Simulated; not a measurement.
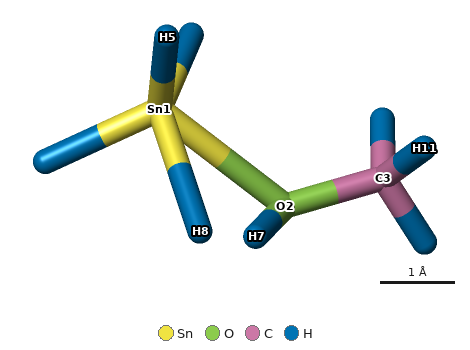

The starting structure (stick view, seen at a tilt; atoms are numbered from 1 in the order of the input). Sticks mark near contacts. Bond lengths as drawn: C–H 1.11 to 1.12 Å, C–O 1.42 Å, H–O 1.23 Å, H–Sn 1.73 to 2.12 Å and O–Sn 2.23 Å.

# Molecular dynamics, with input and output: CH8OSn (part 1 of 3)

System: CH8OSn.
Method: UKS PBE/def2-SVP.

It belongs to a series of runs on one base structure; here: dynamics from the highest image of the converged band. Figures and captions count atoms from 1; the log counts them from 0 in places.

Log
```
Engine: dft, x86_64-unknown-linux-gnu
Functional definition: PBE
  parameter kappa = 0.804
  parameter beta = 0.06672455060314922
  exchange = pbe_x(kappa = kappa, mu = beta*pi^2/3)
  correlation = pbe_c(beta = beta)
1056 factors; their error is unknown
mean field evaluation 1: about -9030.3655 eV, gradient 3.6e1 eV
mean field evaluation 2: about -8984.8019 eV, gradient 1.0e2 eV
mean field evaluation 4: about -9036.1930 eV, gradient 8.4e0 eV
mean field evaluation 8: about -9036.4652 eV, gradient 3.2e-1 eV
mean field evaluation 16: about -9036.4403 eV, gradient 1.9e-4 eV
mean field -9036.44028492 eV, -332.0830553515 hartree, gradient 5.1e-5 eV, S^2 0.000000; 0 other end points of the search recorded, 0 dependent functions left out
the calculation of the forces begins
reference -9036.44032782 eV, -332.0830569281 hartree; 22, 22 occupied and 72, 72 virtual orbitals, 1056 factors
md step     0: t =     0.00 fs  T =   300.0 K  F+E_penalty+E_count = -9036.44028492 eV  E_kin = 0.349002 eV  conserved = -9036.09128292 eV  (29 SCF iters)
these checks for a lower state are left out or cut short: starts, cluster_reference, orbital_swaps, neighbouring_geometries, increment
1056 factors; their error is unknown
mean field -9036.43322004 eV, -332.0827957219 hartree, gradient 2.6e-5 eV, S^2 0.000000; 0 other end points of the search recorded, 0 dependent functions left out
the calculation of the forces begins
reference -9036.43326297 eV, -332.0827972996 hartree; 22, 22 occupied and 72, 72 virtual orbitals, 1056 factors
md step     1: t =     0.50 fs  T =   294.0 K  F+E_penalty+E_count = -9036.43322004 eV  E_kin = 0.342006 eV  conserved = -9036.09121437 eV  (30 SCF iters)
[... from here on the SCF iterations and repeated set-up lines of each step are left out, up to the last step ...]
md step     2: t =     1.00 fs  T =   277.2 K  F+E_penalty+E_count = -9036.41339560 eV  E_kin = 0.322433 eV  conserved = -9036.09096266 eV  (30 SCF iters)
md step     3: t =     1.50 fs  T =   252.9 K  F+E_penalty+E_count = -9036.38483424 eV  E_kin = 0.294245 eV  conserved = -9036.09058916 eV  (30 SCF iters)
md step     4: t =     2.00 fs  T =   226.2 K  F+E_penalty+E_count = -9036.35339567 eV  E_kin = 0.263183 eV  conserved = -9036.09021254 eV  (30 SCF iters)
md step     5: t =     2.50 fs  T =   202.0 K  F+E_penalty+E_count = -9036.32494754 eV  E_kin = 0.234986 eV  conserved = -9036.08996154 eV  (30 SCF iters)
md step     6: t =     3.00 fs  T =   183.5 K  F+E_penalty+E_count = -9036.30341335 eV  E_kin = 0.213505 eV  conserved = -9036.08990839 eV  (30 SCF iters)
md step     7: t =     3.50 fs  T =   171.6 K  F+E_penalty+E_count = -9036.28968035 eV  E_kin = 0.199650 eV  conserved = -9036.09003020 eV  (31 SCF iters)
md step     8: t =     4.00 fs  T =   164.8 K  F+E_penalty+E_count = -9036.28192547 eV  E_kin = 0.191695 eV  conserved = -9036.09023016 eV  (31 SCF iters)
md step     9: t =     4.50 fs  T =   160.5 K  F+E_penalty+E_count = -9036.27705949 eV  E_kin = 0.186661 eV  conserved = -9036.09039862 eV  (30 SCF iters)
md step    10: t =     5.00 fs  T =   156.4 K  F+E_penalty+E_count = -9036.27239889 eV  E_kin = 0.181932 eV  conserved = -9036.09046722 eV  (30 SCF iters)
md step    11: t =     5.50 fs  T =   151.6 K  F+E_penalty+E_count = -9036.26675159 eV  E_kin = 0.176326 eV  conserved = -9036.09042579 eV  (30 SCF iters)
md step    12: t =     6.00 fs  T =   146.4 K  F+E_penalty+E_count = -9036.26062735 eV  E_kin = 0.170319 eV  conserved = -9036.09030819 eV  (30 SCF iters)
md step    13: t =     6.50 fs  T =   142.3 K  F+E_penalty+E_count = -9036.25576200 eV  E_kin = 0.165597 eV  conserved = -9036.09016548 eV  (30 SCF iters)
md step    14: t =     7.00 fs  T =   141.2 K  F+E_penalty+E_count = -9036.25433771 eV  E_kin = 0.164292 eV  conserved = -9036.09004600 eV  (30 SCF iters)
md step    15: t =     7.50 fs  T =   144.6 K  F+E_penalty+E_count = -9036.25821577 eV  E_kin = 0.168231 eV  conserved = -9036.08998505 eV  (31 SCF iters)
md step    16: t =     8.00 fs  T =   153.3 K  F+E_penalty+E_count = -9036.26835695 eV  E_kin = 0.178354 eV  conserved = -9036.09000283 eV  (31 SCF iters)
md step    17: t =     8.50 fs  T =   167.1 K  F+E_penalty+E_count = -9036.28448403 eV  E_kin = 0.194379 eV  conserved = -9036.09010457 eV  (31 SCF iters)
md step    18: t =     9.00 fs  T =   184.6 K  F+E_penalty+E_count = -9036.30498845 eV  E_kin = 0.214707 eV  conserved = -9036.09028145 eV  (31 SCF iters)
md step    19: t =     9.50 fs  T =   203.3 K  F+E_penalty+E_count = -9036.32707185 eV  E_kin = 0.236561 eV  conserved = -9036.09051062 eV  (30 SCF iters)
md step    20: t =    10.00 fs  T =   220.4 K  F+E_penalty+E_count = -9036.34712559 eV  E_kin = 0.256372 eV  conserved = -9036.09075388 eV  (31 SCF iters)
md step    21: t =    10.50 fs  T =   232.4 K  F+E_penalty+E_count = -9036.36135630 eV  E_kin = 0.270398 eV  conserved = -9036.09095833 eV  (31 SCF iters)
md step    22: t =    11.00 fs  T =   236.9 K  F+E_penalty+E_count = -9036.36663084 eV  E_kin = 0.275567 eV  conserved = -9036.09106365 eV  (31 SCF iters)
md step    23: t =    11.50 fs  T =   232.4 K  F+E_penalty+E_count = -9036.36141576 eV  E_kin = 0.270397 eV  conserved = -9036.09101888 eV  (31 SCF iters)
md step    24: t =    12.00 fs  T =   219.8 K  F+E_penalty+E_count = -9036.34654124 eV  E_kin = 0.255733 eV  conserved = -9036.09080777 eV  (31 SCF iters)
md step    25: t =    12.50 fs  T =   201.9 K  F+E_penalty+E_count = -9036.32540050 eV  E_kin = 0.234928 eV  conserved = -9036.09047290 eV  (31 SCF iters)
md step    26: t =    13.00 fs  T =   183.2 K  F+E_penalty+E_count = -9036.30325191 eV  E_kin = 0.213136 eV  conserved = -9036.09011578 eV  (31 SCF iters)
md step    27: t =    13.50 fs  T =   168.3 K  F+E_penalty+E_count = -9036.28564816 eV  E_kin = 0.195788 eV  conserved = -9036.08986057 eV  (31 SCF iters)
md step    28: t =    14.00 fs  T =   160.5 K  F+E_penalty+E_count = -9036.27655275 eV  E_kin = 0.186759 eV  conserved = -9036.08979370 eV  (31 SCF iters)
md step    29: t =    14.50 fs  T =   160.8 K  F+E_penalty+E_count = -9036.27703778 eV  E_kin = 0.187119 eV  conserved = -9036.08991836 eV  (31 SCF iters)
md step    30: t =    15.00 fs  T =   167.7 K  F+E_penalty+E_count = -9036.28522014 eV  E_kin = 0.195060 eV  conserved = -9036.09015971 eV  (31 SCF iters)
md step    31: t =    15.50 fs  T =   177.9 K  F+E_penalty+E_count = -9036.29737676 eV  E_kin = 0.206965 eV  conserved = -9036.09041159 eV  (32 SCF iters)
md step    32: t =    16.00 fs  T =   188.2 K  F+E_penalty+E_count = -9036.30955494 eV  E_kin = 0.218966 eV  conserved = -9036.09058912 eV  (31 SCF iters)
md step    33: t =    16.50 fs  T =   196.2 K  F+E_penalty+E_count = -9036.31889328 eV  E_kin = 0.228237 eV  conserved = -9036.09065656 eV  (31 SCF iters)
md step    34: t =    17.00 fs  T =   200.8 K  F+E_penalty+E_count = -9036.32422745 eV  E_kin = 0.233606 eV  conserved = -9036.09062158 eV  (31 SCF iters)
md step    35: t =    17.50 fs  T =   202.4 K  F+E_penalty+E_count = -9036.32601236 eV  E_kin = 0.235495 eV  conserved = -9036.09051754 eV  (32 SCF iters)
md step    36: t =    18.00 fs  T =   202.4 K  F+E_penalty+E_count = -9036.32582554 eV  E_kin = 0.235441 eV  conserved = -9036.09038465 eV  (31 SCF iters)
md step    37: t =    18.50 fs  T =   202.4 K  F+E_penalty+E_count = -9036.32573719 eV  E_kin = 0.235479 eV  conserved = -9036.09025868 eV  (31 SCF iters)
md step    38: t =    19.00 fs  T =   204.2 K  F+E_penalty+E_count = -9036.32773193 eV  E_kin = 0.237565 eV  conserved = -9036.09016675 eV  (31 SCF iters)
md step    39: t =    19.50 fs  T =   209.0 K  F+E_penalty+E_count = -9036.33326410 eV  E_kin = 0.243138 eV  conserved = -9036.09012606 eV  (30 SCF iters)
md step    40: t =    20.00 fs  T =   217.3 K  F+E_penalty+E_count = -9036.34297306 eV  E_kin = 0.252829 eV  conserved = -9036.09014400 eV  (31 SCF iters)
md step    41: t =    20.50 fs  T =   229.0 K  F+E_penalty+E_count = -9036.35656948 eV  E_kin = 0.266353 eV  conserved = -9036.09021632 eV  (31 SCF iters)
md step    42: t =    21.00 fs  T =   242.9 K  F+E_penalty+E_count = -9036.37291852 eV  E_kin = 0.282594 eV  conserved = -9036.09032470 eV  (32 SCF iters)
md step    43: t =    21.50 fs  T =   257.8 K  F+E_penalty+E_count = -9036.39035158 eV  E_kin = 0.299916 eV  conserved = -9036.09043598 eV  (32 SCF iters)
md step    44: t =    22.00 fs  T =   272.2 K  F+E_penalty+E_count = -9036.40720830 eV  E_kin = 0.316702 eV  conserved = -9036.09050673 eV  (32 SCF iters)
md step    45: t =    22.50 fs  T =   285.4 K  F+E_penalty+E_count = -9036.42251957 eV  E_kin = 0.332021 eV  conserved = -9036.09049833 eV  (32 SCF iters)
md step    46: t =    23.00 fs  T =   297.6 K  F+E_penalty+E_count = -9036.43658934 eV  E_kin = 0.346187 eV  conserved = -9036.09040189 eV  (31 SCF iters)
md step    47: t =    23.50 fs  T =   310.2 K  F+E_penalty+E_count = -9036.45109922 eV  E_kin = 0.360837 eV  conserved = -9036.09026200 eV  (30 SCF iters)
md step    48: t =    24.00 fs  T =   325.1 K  F+E_penalty+E_count = -9036.46840297 eV  E_kin = 0.378227 eV  conserved = -9036.09017638 eV  (29 SCF iters)
md step    49: t =    24.50 fs  T =   343.7 K  F+E_penalty+E_count = -9036.49005612 eV  E_kin = 0.399804 eV  conserved = -9036.09025174 eV  (29 SCF iters)
md step    50: t =    25.00 fs  T =   365.1 K  F+E_penalty+E_count = -9036.51526770 eV  E_kin = 0.424743 eV  conserved = -9036.09052459 eV  (29 SCF iters)
md step    51: t =    25.50 fs  T =   386.4 K  F+E_penalty+E_count = -9036.54043368 eV  E_kin = 0.449537 eV  conserved = -9036.09089657 eV  (29 SCF iters)
md step    52: t =    26.00 fs  T =   403.6 K  F+E_penalty+E_count = -9036.56063941 eV  E_kin = 0.469486 eV  conserved = -9036.09115351 eV  (29 SCF iters)
md step    53: t =    26.50 fs  T =   414.0 K  F+E_penalty+E_count = -9036.57277562 eV  E_kin = 0.481678 eV  conserved = -9036.09109787 eV  (29 SCF iters)
md step    54: t =    27.00 fs  T =   419.1 K  F+E_penalty+E_count = -9036.57826767 eV  E_kin = 0.487529 eV  conserved = -9036.09073840 eV  (29 SCF iters)
md step    55: t =    27.50 fs  T =   423.3 K  F+E_penalty+E_count = -9036.58275436 eV  E_kin = 0.492401 eV  conserved = -9036.09035312 eV  (29 SCF iters)
md step    56: t =    28.00 fs  T =   431.3 K  F+E_penalty+E_count = -9036.59199135 eV  E_kin = 0.501714 eV  conserved = -9036.09027772 eV  (29 SCF iters)
md step    57: t =    28.50 fs  T =   444.0 K  F+E_penalty+E_count = -9036.60708652 eV  E_kin = 0.516510 eV  conserved = -9036.09057645 eV  (30 SCF iters)
md step    58: t =    29.00 fs  T =   457.9 K  F+E_penalty+E_count = -9036.62362272 eV  E_kin = 0.532641 eV  conserved = -9036.09098148 eV  (30 SCF iters)
md step    59: t =    29.50 fs  T =   467.9 K  F+E_penalty+E_count = -9036.63550249 eV  E_kin = 0.544334 eV  conserved = -9036.09116855 eV  (28 SCF iters)
md step    60: t =    30.00 fs  T =   471.7 K  F+E_penalty+E_count = -9036.63972507 eV  E_kin = 0.548705 eV  conserved = -9036.09102018 eV  (30 SCF iters)
md step    61: t =    30.50 fs  T =   470.8 K  F+E_penalty+E_count = -9036.63829170 eV  E_kin = 0.547650 eV  conserved = -9036.09064153 eV  (30 SCF iters)
md step    62: t =    31.00 fs  T =   469.8 K  F+E_penalty+E_count = -9036.63680189 eV  E_kin = 0.546578 eV  conserved = -9036.09022420 eV  (30 SCF iters)
md step    63: t =    31.50 fs  T =   474.2 K  F+E_penalty+E_count = -9036.64160586 eV  E_kin = 0.551678 eV  conserved = -9036.08992832 eV  (30 SCF iters)
md step    64: t =    32.00 fs  T =   487.8 K  F+E_penalty+E_count = -9036.65730059 eV  E_kin = 0.567462 eV  conserved = -9036.08983813 eV  (30 SCF iters)
md step    65: t =    32.50 fs  T =   511.8 K  F+E_penalty+E_count = -9036.68532998 eV  E_kin = 0.595361 eV  conserved = -9036.08996932 eV  (30 SCF iters)
md step    66: t =    33.00 fs  T =   544.5 K  F+E_penalty+E_count = -9036.72368075 eV  E_kin = 0.633394 eV  conserved = -9036.09028687 eV  (30 SCF iters)
md step    67: t =    33.50 fs  T =   581.7 K  F+E_penalty+E_count = -9036.76741898 eV  E_kin = 0.676697 eV  conserved = -9036.09072165 eV  (30 SCF iters)
md step    68: t =    34.00 fs  T =   617.8 K  F+E_penalty+E_count = -9036.80983056 eV  E_kin = 0.718657 eV  conserved = -9036.09117379 eV  (30 SCF iters)
md step    69: t =    34.50 fs  T =   646.9 K  F+E_penalty+E_count = -9036.84407290 eV  E_kin = 0.752561 eV  conserved = -9036.09151194 eV  (30 SCF iters)
md step    70: t =    35.00 fs  T =   665.1 K  F+E_penalty+E_count = -9036.86531757 eV  E_kin = 0.773739 eV  conserved = -9036.09157889 eV  (30 SCF iters)
md step    71: t =    35.50 fs  T =   672.1 K  F+E_penalty+E_count = -9036.87316371 eV  E_kin = 0.781909 eV  conserved = -9036.09125464 eV  (30 SCF iters)
md step    72: t =    36.00 fs  T =   672.8 K  F+E_penalty+E_count = -9036.87325760 eV  E_kin = 0.782659 eV  conserved = -9036.09059866 eV  (30 SCF iters)
md step    73: t =    36.50 fs  T =   675.7 K  F+E_penalty+E_count = -9036.87602813 eV  E_kin = 0.786067 eV  conserved = -9036.08996163 eV  (30 SCF iters)
md step    74: t =    37.00 fs  T =   688.9 K  F+E_penalty+E_count = -9036.89120498 eV  E_kin = 0.801382 eV  conserved = -9036.08982252 eV  (30 SCF iters)
md step    75: t =    37.50 fs  T =   713.8 K  F+E_penalty+E_count = -9036.92078595 eV  E_kin = 0.830430 eV  conserved = -9036.09035564 eV  (30 SCF iters)
md step    76: t =    38.00 fs  T =   743.9 K  F+E_penalty+E_count = -9036.95659745 eV  E_kin = 0.865384 eV  conserved = -9036.09121309 eV  (30 SCF iters)
md step    77: t =    38.50 fs  T =   768.1 K  F+E_penalty+E_count = -9036.98538657 eV  E_kin = 0.893546 eV  conserved = -9036.09184107 eV  (30 SCF iters)
md step    78: t =    39.00 fs  T =   778.0 K  F+E_penalty+E_count = -9036.99704662 eV  E_kin = 0.905115 eV  conserved = -9036.09193185 eV  (28 SCF iters)
md step    79: t =    39.50 fs  T =   771.9 K  F+E_penalty+E_count = -9036.98949446 eV  E_kin = 0.897954 eV  conserved = -9036.09154051 eV  (30 SCF iters)
md step    80: t =    40.00 fs  T =   754.1 K  F+E_penalty+E_count = -9036.96820652 eV  E_kin = 0.877299 eV  conserved = -9036.09090753 eV  (30 SCF iters)
md step    81: t =    40.50 fs  T =   732.8 K  F+E_penalty+E_count = -9036.94271222 eV  E_kin = 0.852438 eV  conserved = -9036.09027447 eV  (30 SCF iters)
md step    82: t =    41.00 fs  T =   716.1 K  F+E_penalty+E_count = -9036.92282930 eV  E_kin = 0.833026 eV  conserved = -9036.08980338 eV  (30 SCF iters)
md step    83: t =    41.50 fs  T =   710.4 K  F+E_penalty+E_count = -9036.91597517 eV  E_kin = 0.826393 eV  conserved = -9036.08958206 eV  (30 SCF iters)
md step    84: t =    42.00 fs  T =   718.6 K  F+E_penalty+E_count = -9036.92564623 eV  E_kin = 0.835999 eV  conserved = -9036.08964704 eV  (30 SCF iters)
md step    85: t =    42.50 fs  T =   739.9 K  F+E_penalty+E_count = -9036.95077976 eV  E_kin = 0.860785 eV  conserved = -9036.08999486 eV  (30 SCF iters)
md step    86: t =    43.00 fs  T =   769.6 K  F+E_penalty+E_count = -9036.98585034 eV  E_kin = 0.895280 eV  conserved = -9036.09057081 eV  (30 SCF iters)
md step    87: t =    43.50 fs  T =   800.0 K  F+E_penalty+E_count = -9037.02187008 eV  E_kin = 0.930631 eV  conserved = -9036.09123897 eV  (29 SCF iters)
md step    88: t =    44.00 fs  T =   822.6 K  F+E_penalty+E_count = -9037.04868441 eV  E_kin = 0.956921 eV  conserved = -9036.09176346 eV  (30 SCF iters)
md step    89: t =    44.50 fs  T =   831.1 K  F+E_penalty+E_count = -9037.05872098 eV  E_kin = 0.966863 eV  conserved = -9036.09185823 eV  (29 SCF iters)
md step    90: t =    45.00 fs  T =   825.1 K  F+E_penalty+E_count = -9037.05125158 eV  E_kin = 0.959888 eV  conserved = -9036.09136344 eV  (29 SCF iters)
md step    91: t =    45.50 fs  T =   811.4 K  F+E_penalty+E_count = -9037.03444318 eV  E_kin = 0.943962 eV  conserved = -9036.09048108 eV  (30 SCF iters)
md step    92: t =    46.00 fs  T =   801.3 K  F+E_penalty+E_count = -9037.02196093 eV  E_kin = 0.932181 eV  conserved = -9036.08978007 eV  (30 SCF iters)
md step    93: t =    46.50 fs  T =   803.5 K  F+E_penalty+E_count = -9037.02445940 eV  E_kin = 0.934692 eV  conserved = -9036.08976710 eV  (29 SCF iters)
md step    94: t =    47.00 fs  T =   818.2 K  F+E_penalty+E_count = -9037.04223929 eV  E_kin = 0.951836 eV  conserved = -9036.09040345 eV  (29 SCF iters)
md step    95: t =    47.50 fs  T =   837.8 K  F+E_penalty+E_count = -9037.06577036 eV  E_kin = 0.974594 eV  conserved = -9036.09117622 eV  (29 SCF iters)
md step    96: t =    48.00 fs  T =   852.3 K  F+E_penalty+E_count = -9037.08312996 eV  E_kin = 0.991526 eV  conserved = -9036.09160387 eV  (29 SCF iters)
md step    97: t =    48.50 fs  T =   855.9 K  F+E_penalty+E_count = -9037.08729855 eV  E_kin = 0.995747 eV  conserved = -9036.09155159 eV  (28 SCF iters)
md step    98: t =    49.00 fs  T =   848.8 K  F+E_penalty+E_count = -9037.07855160 eV  E_kin = 0.987391 eV  conserved = -9036.09116028 eV  (30 SCF iters)
md step    99: t =    49.50 fs  T =   835.5 K  F+E_penalty+E_count = -9037.06260123 eV  E_kin = 0.971953 eV  conserved = -9036.09064800 eV  (30 SCF iters)
md step   100: t =    50.00 fs  T =   822.7 K  F+E_penalty+E_count = -9037.04730710 eV  E_kin = 0.957118 eV  conserved = -9036.09018869 eV  (29 SCF iters)
md step   101: t =    50.50 fs  T =   816.6 K  F+E_penalty+E_count = -9037.03987438 eV  E_kin = 0.949986 eV  conserved = -9036.08988835 eV  (28 SCF iters)
md step   102: t =    51.00 fs  T =   821.1 K  F+E_penalty+E_count = -9037.04505910 eV  E_kin = 0.955258 eV  conserved = -9036.08980094 eV  (30 SCF iters)
md step   103: t =    51.50 fs  T =   837.5 K  F+E_penalty+E_count = -9037.06422291 eV  E_kin = 0.974278 eV  conserved = -9036.08994530 eV  (30 SCF iters)
md step   104: t =    52.00 fs  T =   863.7 K  F+E_penalty+E_count = -9037.09502265 eV  E_kin = 1.004719 eV  conserved = -9036.09030325 eV  (29 SCF iters)
md step   105: t =    52.50 fs  T =   894.8 K  F+E_penalty+E_count = -9037.13176394 eV  E_kin = 1.040965 eV  conserved = -9036.09079878 eV  (30 SCF iters)
md step   106: t =    53.00 fs  T =   924.4 K  F+E_penalty+E_count = -9037.16671046 eV  E_kin = 1.075436 eV  conserved = -9036.09127416 eV  (30 SCF iters)
md step   107: t =    53.50 fs  T =   946.5 K  F+E_penalty+E_count = -9037.19262940 eV  E_kin = 1.101124 eV  conserved = -9036.09150581 eV  (29 SCF iters)
md step   108: t =    54.00 fs  T =   958.3 K  F+E_penalty+E_count = -9037.20618565 eV  E_kin = 1.114867 eV  conserved = -9036.09131907 eV  (30 SCF iters)
md step   109: t =    54.50 fs  T =   962.4 K  F+E_penalty+E_count = -9037.21038555 eV  E_kin = 1.119606 eV  conserved = -9036.09077988 eV  (30 SCF iters)
md step   110: t =    55.00 fs  T =   965.4 K  F+E_penalty+E_count = -9037.21334514 eV  E_kin = 1.123075 eV  conserved = -9036.09027001 eV  (30 SCF iters)
md step   111: t =    55.50 fs  T =   973.4 K  F+E_penalty+E_count = -9037.22259587 eV  E_kin = 1.132378 eV  conserved = -9036.09021773 eV  (30 SCF iters)
md step   112: t =    56.00 fs  T =   987.0 K  F+E_penalty+E_count = -9037.23892865 eV  E_kin = 1.148260 eV  conserved = -9036.09066870 eV  (30 SCF iters)
```

Time and hardware: a run of the PBE/def2-SVP dynamics calculation behind this (11 atoms in its input) took 7.4 min of wall time on 2 threads of Arm Neoverse V2. Launch command: `dft run input.yaml --threads 2 --pin off --max-ram 3072MiB --backend cpu --events-out ev --progress --plain --runs-dir out`. The host was shared, and the program was a development build.
